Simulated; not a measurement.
# Geometry relaxation of AlH5O3

System: AlH5O3.
Method: RKS PBE0-D4/def2-SVP.

The input holds or restrains some coordinates. It belongs to a series of runs on one base structure; here: pulled along the bonds that form and break, towards end A. Figures and captions count atoms from 1; the log counts them from 0 in places.

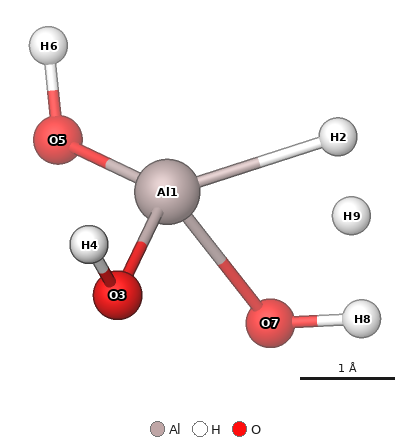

*The starting structure (ball-and-stick view, seen at a tilt; atoms are numbered from 1 in the order of the input). Sticks mark near contacts.*

## The input
```yaml
crystal:
  periodic: [false, false, false]
  atoms:
    - { symbol: Al, position_ang: [0.0, 0.0, 0.0] }
    - { symbol: H, position_ang: [0.0, 0.0, 1.91] }
    - { symbol: O, position_ang: [1.5415, 0.0, -0.89] }
    - { symbol: H, position_ang: [1.8414, -0.9519, -1.0449] }
    - { symbol: O, position_ang: [-1.5415, 0.0, -0.89] }
    - { symbol: H, position_ang: [-2.0512, -0.8467, -0.6815] }
    - { symbol: O, position_ang: [0.0932, 1.9717, 0.6559] }
    - { symbol: H, position_ang: [0.4919, 2.0, 1.5834] }
    - { symbol: H, position_ang: [0.0471, 0.9963, 1.8084] }
basis:
  gaussian: { orbitals: def2-SVP }
hamiltonian:
  xc: pbe0
  dispersion: d4
relax:
  f_tol: 0.15
  max_steps: 25
  restrain:
    - { distance: [0, 6], at: 2.98, k: 30.0 }
    - { distance: [8, 1], at: 1.86, k: 30.0 }
    - { distance: [0, 1], at: 1.56, k: 30.0 }
    - { distance: [8, 6], at: 1.01, k: 30.0 }
output:
  orbitals: {}
```

Command:
```bash
dft run input.yaml --threads 2 --pin off --max-ram 3072MiB --backend cpu --events-out ev --progress --plain --runs-dir out
```

## What the program printed
```
The last accepted step is kept in [file] (removed where the run ends without a failure and the disk answers)
Engine: dft, aarch64-unknown-linux-gnu
Functional definition: PBE0
  parameter a = 0.25
  parameter kappa = 0.804
  parameter beta = 0.06672455060314922
  exchange = (1 - a)*pbe_x(kappa = kappa, mu = beta*pi^2/3) + a*exact_x
  correlation = pbe_c(beta = beta)
859 factors; integrals over basis functions are off by at most 3.2e-4 eV
mean field evaluation 1: about -12789.5947 eV, gradient 8.4e1 eV
mean field evaluation 2: about -12732.8058 eV, gradient 1.8e2 eV
mean field evaluation 4: about -12802.3626 eV, gradient 1.7e1 eV
mean field evaluation 8: about -12802.8718 eV, gradient 3.8e-1 eV
mean field evaluation 16: about -12802.8721 eV, gradient 7.2e-5 eV
mean field -12802.87212162 eV, -470.4968723712 hartree, gradient 7.2e-5 eV, S^2 0.000000; 0 other end points of the search recorded, 0 dependent functions left out
the calculation of the forces begins
reference -12802.87215145 eV, -470.4968734672 hartree; 21, 21 occupied and 64, 64 virtual orbitals, 859 factors
relax step   1: F+E_penalty+E_count = -12802.99120371 eV  Δ(F+E_penalty+E_count) = +0.000e0 eV  max|allowed force component| = 4.660e0 eV/Å  E_restraint = 28.77297340 eV  max|allowed force component, restraints' pulls added| = 3.287e1 eV/Å  Δτ_max = 0.0000 Å  (26 SCF iters, accepted)
  distance Al 0 - O 6 = 2.0800 Å
  distance H 8 - H 1 = 1.0026 Å
  distance Al 0 - H 1 = 1.9100 Å
  distance H 8 - O 6 = 1.5106 Å
these checks for a lower state are left out or cut short: starts, cluster_reference, orbital_swaps, neighbouring_geometries, increment
859 factors; integrals over basis functions are off by at most 1.2e-3 eV
mean field -12802.40215131 eV, -470.4796012806 hartree, gradient 2.3e-5 eV, S^2 0.000000; 0 other end points of the search recorded, 0 dependent functions left out
[... from here on the field's lines of each further geometry are left out, up to the last ...]
relax step   2: F+E_penalty+E_count = -12802.51360595 eV  Δ(F+E_penalty+E_count) = +4.776e-1 eV  max|allowed force component| = 3.437e0 eV/Å  E_restraint = 13.24961119 eV  max|allowed force component, restraints' pulls added| = 2.048e1 eV/Å  Δτ_max = 0.1975 Å  (28 SCF iters, accepted)
relax step   3: F+E_penalty+E_count = -12802.97198256 eV  Δ(F+E_penalty+E_count) = -4.584e-1 eV  max|allowed force component| = 4.381e0 eV/Å  E_restraint = 3.63311970 eV  max|allowed force component, restraints' pulls added| = 8.434e0 eV/Å  Δτ_max = 0.1948 Å  (29 SCF iters, accepted)
relax step   4: F+E_penalty+E_count = -12804.23438645 eV  Δ(F+E_penalty+E_count) = -1.262e0 eV  max|allowed force component| = 2.627e0 eV/Å  E_restraint = 0.23261636 eV  max|allowed force component, restraints' pulls added| = 3.131e0 eV/Å  Δτ_max = 0.1944 Å  (28 SCF iters, accepted)
relax step   5: F+E_penalty+E_count = -12804.94190388 eV  Δ(F+E_penalty+E_count) = -7.075e-1 eV  max|allowed force component| = 2.382e0 eV/Å  E_restraint = 0.03795303 eV  max|allowed force component, restraints' pulls added| = 2.364e0 eV/Å  Δτ_max = 0.1940 Å  (28 SCF iters, accepted)
relax step   6: F+E_penalty+E_count = -12805.21042909 eV  Δ(F+E_penalty+E_count) = -2.685e-1 eV  max|allowed force component| = 1.972e0 eV/Å  E_restraint = 0.05522011 eV  max|allowed force component, restraints' pulls added| = 2.138e0 eV/Å  Δτ_max = 0.1945 Å  (28 SCF iters, accepted)
relax step   7: F+E_penalty+E_count = -12805.40710102 eV  Δ(F+E_penalty+E_count) = -1.967e-1 eV  max|allowed force component| = 1.158e0 eV/Å  E_restraint = 0.01464579 eV  max|allowed force component, restraints' pulls added| = 6.478e-1 eV/Å  Δτ_max = 0.2000 Å  (27 SCF iters, accepted)
relax step   8: F+E_penalty+E_count = -12805.54744446 eV  Δ(F+E_penalty+E_count) = -1.403e-1 eV  max|allowed force component| = 8.657e-1 eV/Å  E_restraint = 0.01873211 eV  max|allowed force component, restraints' pulls added| = 4.691e-1 eV/Å  Δτ_max = 0.1999 Å  (28 SCF iters, accepted)
relax step   9: F+E_penalty+E_count = -12805.62147250 eV  Δ(F+E_penalty+E_count) = -7.403e-2 eV  max|allowed force component| = 9.951e-1 eV/Å  E_restraint = 0.01377750 eV  max|allowed force component, restraints' pulls added| = 2.389e-1 eV/Å  Δτ_max = 0.1840 Å  (28 SCF iters, accepted)
relax step  10: F+E_penalty+E_count = -12805.63536793 eV  Δ(F+E_penalty+E_count) = -1.390e-2 eV  max|allowed force component| = 1.003e0 eV/Å  E_restraint = 0.01571004 eV  max|allowed force component, restraints' pulls added| = 8.998e-1 eV/Å  Δτ_max = 0.1180 Å  (28 SCF iters, accepted)
relax step  11: F+E_penalty+E_count = -12805.68330382 eV  Δ(F+E_penalty+E_count) = -4.794e-2 eV  max|allowed force component| = 1.001e0 eV/Å  E_restraint = 0.01440400 eV  max|allowed force component, restraints' pulls added| = 2.426e-1 eV/Å  Δτ_max = 0.1999 Å  (28 SCF iters, accepted)
the calculation of the forces begins
reference -12805.59097258 eV, -470.5967883008 hartree; 21, 21 occupied and 64, 64 virtual orbitals, 860 factors
relax step  12: F+E_penalty+E_count = -12805.68873386 eV  Δ(F+E_penalty+E_count) = -5.430e-3 eV  max|allowed force component| = 1.036e0 eV/Å  E_restraint = 0.01342720 eV  max|allowed force component, restraints' pulls added| = 1.151e-1 eV/Å  Δτ_max = 0.0507 Å  (24 SCF iters, accepted)
  distance Al 0 - O 6 = 2.9644 Å
  distance H 8 - H 1 = 1.8671 Å
  distance Al 0 - H 1 = 1.5673 Å
  distance H 8 - O 6 = 0.9866 Å
860 factors; integrals over basis functions are off by at most 9.7e-4 eV
mean field evaluation 96: about -12805.5909 eV, gradient 2.0e-4 eV
```

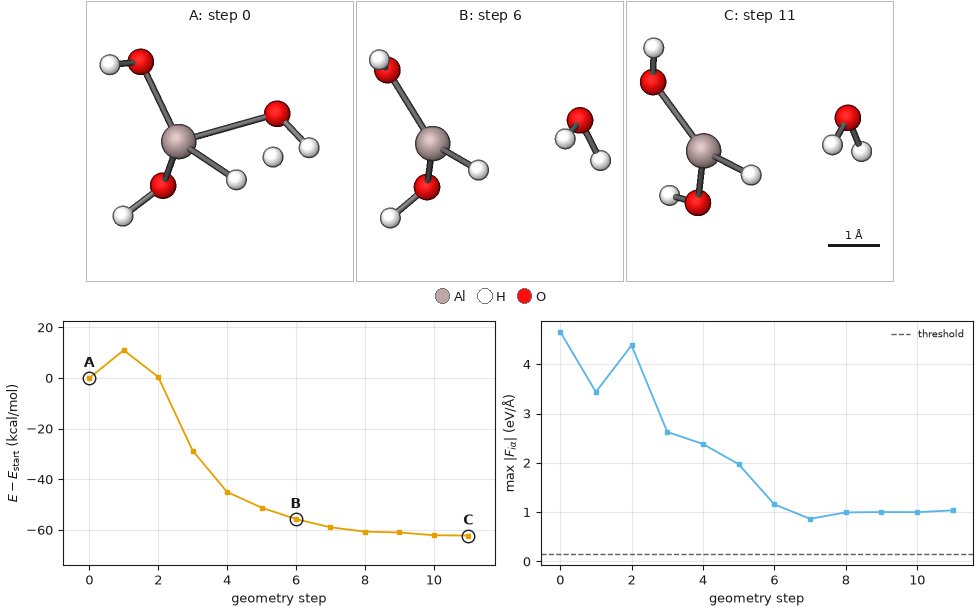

*Frames of the restrained relaxation (ball-and-stick view, seen at a tilt) above the curves, on which the letters mark them (the first geometry is step 0 here and step 1 in the log).*

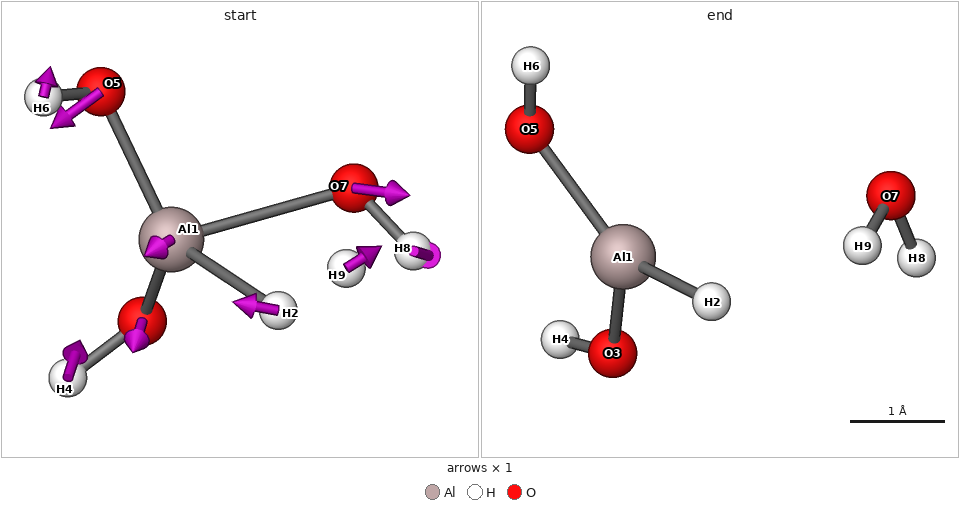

*Before (left) and after (right) the restrained relaxation, at one scale (ball-and-stick view, seen at a tilt). The pink arrows give the displacements, at true length.*

The energy falls by 62.2 kcal/mol in 11 geometry steps. Largest force component: 4.7 eV/Å at the start, 1 eV/Å at the end. The largest moves after the best rigid fit, 0.72 Å, are those of O7 and H8. Largest moves by element: O 0.72 Å, H 0.72 Å, Al 0.44 Å. Distances before and after: Al1–O7 2.080 → 2.964 Å, O7–H9 1.511 → 0.987 Å, Al1–H2 1.910 → 1.567 Å, Al1–O3 1.780 → 1.700 Å. New bonds form: O7–H9 (1.51 → 0.99 Å). Bonds break: Al1–O7 (2.08 → 2.96 Å). Among the angles that change: Al1–O5–H6 109.5° → 127.1°, Al1–O3–H4 109.5° → 124.9°, H2–Al1–O5 120.0° → 124.4°. (Atoms are counted from 1 in the order of the input.)

```
mean field -12805.59094379 eV, -470.5967872430 hartree, gradient 3.7e-5 eV, S^2 0.000000; 1 other end points of the search recorded, 0 dependent functions left out
the calculation of the forces begins
reference -12805.59097258 eV, -470.5967883008 hartree; 21, 21 occupied and 64, 64 virtual orbitals, 860 factors
Total energy: -12805.68876264 eV, -470.6003820196 hartree
Atom 0 at    -0.055464    -0.435180     0.083498 Å, force     0.019499     0.406449    -0.141316 eV/Å
Atom 1 at    -0.244892    -0.376677     1.638222 Å, force    -0.052747    -0.194045     0.228610 eV/Å
Atom 2 at     1.553603    -0.444748    -0.463487 Å, force    -0.022518    -0.005342     0.019975 eV/Å
Atom 3 at     1.820679    -0.509398    -1.381848 Å, force    -0.016727     0.009138     0.011988 eV/Å
Atom 4 at    -1.322833    -0.644712    -1.031809 Å, force     0.063115     0.012055     0.038092 eV/Å
Atom 5 at    -2.262185    -0.601248    -0.852552 Å, force    -0.000682    -0.000217     0.009705 eV/Å
Atom 6 at     0.023367     2.269795     1.293614 Å, force    -0.079694    -1.035737     0.234852 eV/Å
Atom 7 at     0.972747     2.443583     1.303610 Å, force    -0.004862    -0.007062    -0.011636 eV/Å
Atom 8 at    -0.062621     1.467986     1.862053 Å, force     0.094616     0.814761    -0.390269 eV/Å
Dipole moment:     0.006814    -0.078332     0.063195 e Å
```

## Trajectory as extended XYZ (Å, eV, eV/Å), 12 frames, from step=1 to step=12
```
9
Properties=species:S:1:pos:R:3:forces:R:3 step=1 energy=-12802.99120
Al    0.0000    0.0000    0.0000    0.3822   4.6600  -0.7829
H     0.0000    0.0000    1.9100    0.0751   0.1403   0.0132
O     1.5415    0.0000   -0.8900   -0.6742  -3.0783   0.9535
H     1.8414   -0.9519   -1.0449   -0.3180   1.9889   0.0029
O    -1.5415    0.0000   -0.8900    0.2477  -2.7487   1.7993
H    -2.0512   -0.8467   -0.6815    0.7076   1.8037  -0.6799
O     0.0932    1.9717    0.6559    0.1344  -2.2289   1.8880
H     0.4919    2.0000    1.5834    0.6279   1.8537  -1.8101
H     0.0471    0.9963    1.8084   -1.1827  -2.3907  -1.3840
9
Properties=species:S:1:pos:R:3:forces:R:3 step=2 energy=-12802.51361
Al   -0.0028   -0.1220    0.0197    0.2740   3.4280  -0.1776
H    -0.0066   -0.1524    1.8394    0.0590  -0.0775  -0.9453
O     1.5299   -0.0228   -0.8766   -0.9354  -2.0203   0.9219
H     1.8438   -0.9432   -1.0483   -0.0257   1.1337  -0.0713
O    -1.5335   -0.0202   -0.8730    0.6701  -1.8661   1.3462
H    -2.0523   -0.8390   -0.6872    0.2082   1.0357  -0.4186
O     0.0841    2.0699    0.7591   -1.3055  -3.4370   0.7525
H     0.5179    2.0282    1.6022    3.2381   3.3872   1.2593
H     0.0419    1.1709    1.7162   -2.1827  -1.5836  -2.6670
9
Properties=species:S:1:pos:R:3:forces:R:3 step=3 energy=-12802.97198
Al   -0.0054   -0.2848    0.0334    0.2071   2.9080  -0.3254
H    -0.0063   -0.2905    1.7439    0.0175  -0.4942  -0.9996
O     1.5117   -0.0439   -0.8621   -1.1520  -1.3677   0.9354
H     1.8484   -0.9346   -1.0517    0.3320   0.4135  -0.2303
O    -1.5182   -0.0403   -0.8567    1.0261  -1.3461   1.0020
H    -2.0566   -0.8304   -0.6920   -0.3213   0.4020  -0.2590
O     0.0570    2.1606    0.8692   -1.2697  -3.7034   1.5957
H     0.5919    2.0957    1.6427    4.3810   3.9556   1.3268
H    -0.0002    1.3377    1.6247   -3.2207  -0.7677  -3.0457
9
Properties=species:S:1:pos:R:3:forces:R:3 step=4 energy=-12804.23439
Al   -0.0019   -0.4075    0.0249    0.1117   2.5743  -0.9189
H     0.0137   -0.3983    1.6149   -0.0464  -0.5206   0.0296
O     1.4890   -0.0869   -0.8411   -0.8667  -0.9813   0.6707
H     1.8665   -0.9444   -1.0604    0.5201   0.0830  -0.3161
O    -1.4885   -0.0855   -0.8459    0.8545  -1.0952   0.6516
H    -2.0796   -0.8295   -0.6907   -0.5247   0.1712  -0.1729
O     0.0111    2.2744    1.0200    1.0602  -2.1728   2.1812
H     0.7439    2.1931    1.6709    1.5182   2.4717  -0.9545
H    -0.1319    1.4540    1.5587   -2.6268  -0.5303  -1.1706
9
Properties=species:S:1:pos:R:3:forces:R:3 step=5 energy=-12804.94190
Al    0.0040   -0.3558   -0.0068    0.0119   1.5779  -1.1447
H    -0.0024   -0.4252    1.5571   -0.0611  -0.2899   0.3071
O     1.5071   -0.1395   -0.8551   -0.7128  -0.5491   0.5484
H     1.9000   -0.9878   -1.0756    0.3753   0.0513  -0.2375
O    -1.4801   -0.1685   -0.8999    0.5691  -0.9163   0.6199
H    -2.1215   -0.8534   -0.6650   -0.1683   0.3666  -0.1687
O    -0.0231    2.3641    1.1886    2.2604  -2.3817   1.7885
H     0.8767    2.2689    1.6511   -1.2190   1.2805  -1.2886
H    -0.2384    1.4666    1.5570   -1.0557   0.8607  -0.4244
9
Properties=species:S:1:pos:R:3:forces:R:3 step=6 energy=-12805.21043
Al   -0.0102   -0.2981   -0.0768   -0.1021   0.9142  -1.1895
H    -0.0687   -0.3760    1.4819   -0.0785  -0.2212   0.3673
O     1.5201   -0.1769   -0.8899   -0.7031  -0.2931   0.5035
H     1.9310   -1.0230   -1.0849    0.2128   0.0736  -0.1713
O    -1.4821   -0.3192   -1.0229    0.0591  -1.0461   1.1463
H    -2.1749   -0.8984   -0.6255    0.6295   0.8556  -0.5595
O     0.0209    2.3753    1.2767    1.6892  -1.9722   1.4926
H     0.9449    2.3673    1.6848   -1.5259   0.4930  -1.0576
H    -0.2587    1.5184    1.7079   -0.1809   1.1963  -0.5318
9
Properties=species:S:1:pos:R:3:forces:R:3 step=7 energy=-12805.40710
Al   -0.0400   -0.2998   -0.1268   -0.0955   0.7574  -0.5001
H    -0.1919   -0.2763    1.4372   -0.0391  -0.3962   0.2349
O     1.5161   -0.1746   -0.8600   -0.4314  -0.3484   0.2922
H     1.9724   -0.9838   -1.1095    0.0462   0.1875  -0.1190
O    -1.4715   -0.4760   -1.0926    0.4150  -0.3218   0.6232
H    -2.2129   -0.8883   -0.6263    0.1163   0.2681  -0.2640
O     0.0689    2.2982    1.3088    0.2000  -1.1580   0.8322
H     0.9819    2.4232    1.6233   -0.2824   0.1423  -0.3730
H    -0.2007    1.5468    1.8971    0.0708   0.8691  -0.7263
9
Properties=species:S:1:pos:R:3:forces:R:3 step=8 energy=-12805.54744
Al   -0.0230   -0.3049   -0.0738    0.0150   0.3489  -0.1185
H    -0.2378   -0.3410    1.4796    0.0407  -0.1679   0.2910
O     1.5456   -0.2154   -0.7413    0.0642  -0.4631  -0.0241
H     1.9693   -0.9373   -1.2261   -0.2166   0.4691   0.1265
O    -1.3875   -0.5769   -1.0646   -0.0286  -0.0056   0.1300
H    -2.2451   -0.6917   -0.6418    0.0975   0.0351  -0.1606
O    -0.0008    2.2862    1.3561   -0.0490  -0.8657   0.0681
H     0.9384    2.4784    1.4746   -0.0548  -0.0138  -0.0203
H    -0.1367    1.4718    1.8886    0.1317   0.6631  -0.2920
9
Properties=species:S:1:pos:R:3:forces:R:3 step=9 energy=-12805.62147
Al   -0.0533   -0.3635   -0.0079    0.0799   0.4110  -0.0646
H    -0.2952   -0.3528    1.5416    0.0438  -0.1753   0.2536
O     1.5388   -0.2801   -0.6006   -0.0823  -0.1076   0.2389
H     1.9232   -0.7840   -1.3168   -0.0330   0.0903  -0.1249
O    -1.3589   -0.6327   -1.0653    0.0194   0.0004  -0.0338
H    -2.2641   -0.6681   -0.7522   -0.0372  -0.0083  -0.0474
O     0.0128    2.2698    1.3527   -0.0076  -0.9951   0.2092
H     0.9427    2.5246    1.3921   -0.0010  -0.0017  -0.0335
H    -0.0236    1.4561    1.9078    0.0178   0.7862  -0.3975
9
Properties=species:S:1:pos:R:3:forces:R:3 step=10 energy=-12805.63537
Al   -0.0570   -0.4056    0.0384   -0.0281   0.5301  -0.1610
H    -0.3051   -0.3880    1.5892    0.0259  -0.1889   0.2049
O     1.5467   -0.3030   -0.5163    0.4078  -0.5841  -0.7963
H     1.9047   -0.6723   -1.3498   -0.4724   0.5224   0.8998
O    -1.3424   -0.6153   -1.0647   -0.5553  -0.0443   0.2941
H    -2.2654   -0.6304   -0.7606    0.6145  -0.0003  -0.2662
O     0.0179    2.2616    1.3251    0.0678  -1.0026   0.1976
H     0.9621    2.4799    1.3155   -0.2156  -0.1386   0.0329
H    -0.0393    1.4425    1.8745    0.1553   0.9064  -0.4058
9
Properties=species:S:1:pos:R:3:forces:R:3 step=11 energy=-12805.68330
Al   -0.0511   -0.4159    0.0586    0.0955   0.3200   0.1073
H    -0.2495   -0.3723    1.6144   -0.0507  -0.1926   0.2150
O     1.5717   -0.4909   -0.4528   -0.0873   0.0709  -0.2426
H     1.8226   -0.5274   -1.3814   -0.0099  -0.0020   0.1815
O    -1.3260   -0.6030   -1.0475   -0.0098  -0.0046  -0.0457
H    -2.2585   -0.6230   -0.8278    0.0312   0.0293  -0.0201
O     0.0023    2.2674    1.3174   -0.0173  -1.0007   0.1726
H     0.9444    2.4729    1.2861    0.0159   0.0102   0.0113
H    -0.0335    1.4618    1.8842    0.0324   0.7695  -0.3792
9
Properties=species:S:1:pos:R:3:forces:R:3 step=12 energy=-12805.68873
Al   -0.0555   -0.4352    0.0835    0.0195   0.4064  -0.1413
H    -0.2449   -0.3767    1.6382   -0.0527  -0.1940   0.2286
O     1.5536   -0.4447   -0.4635   -0.0225  -0.0053   0.0200
H     1.8207   -0.5094   -1.3818   -0.0167   0.0091   0.0120
O    -1.3228   -0.6447   -1.0318    0.0631   0.0121   0.0381
H    -2.2622   -0.6012   -0.8526   -0.0007  -0.0002   0.0097
O     0.0234    2.2698    1.2936   -0.0797  -1.0357   0.2349
H     0.9727    2.4436    1.3036   -0.0049  -0.0071  -0.0116
H    -0.0626    1.4680    1.8621    0.0946   0.8148  -0.3903
```

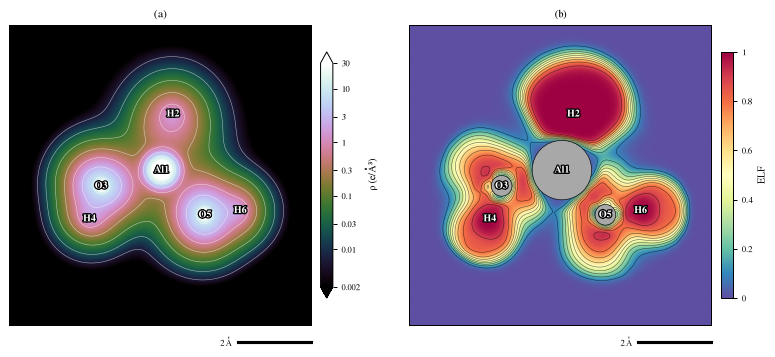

*(a) total electron density; (b) ELF on the plane of atoms O3, Al1 and O5. Grey discs, where drawn, cover atomic cores.*

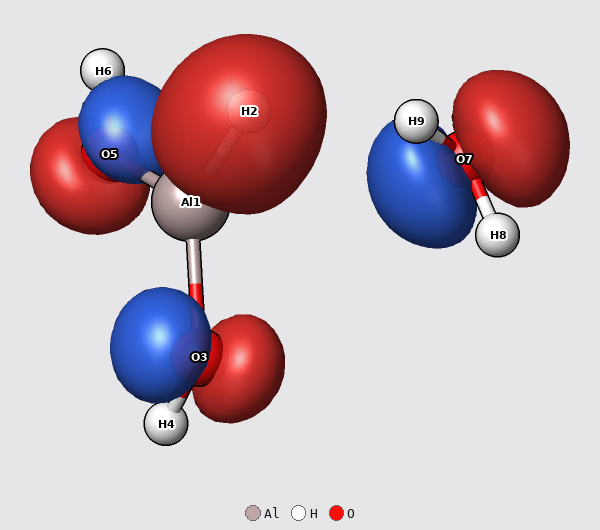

*The HOMO at ±0.15 Å⁻³ᐟ² (red and blue are the two phases), seen at a tilt.*

Its weight (Hirshfeld) is mainly on O7 (30 %), H2 (20 %), O5 (15 %), O3 (15 %) and Al1 (15 %). Its energy is −8.53 eV.

## Results in brief

| quantity | value |
| --- | --- |
| outcome | converged under the restraints of the input |
| total energy | −12805.6888 eV |
| mean-field energy | −12805.5910 eV |
| largest force (length of the vector) at the end, held atoms and coordinates included | 1.065 eV/Å |
| hardware | 2 threads of Arm Neoverse V2, 24 GiB of memory available, shared host |
| wall time | 15 s (CPU time 29 s) |
| peak memory | 0.16 GiB |
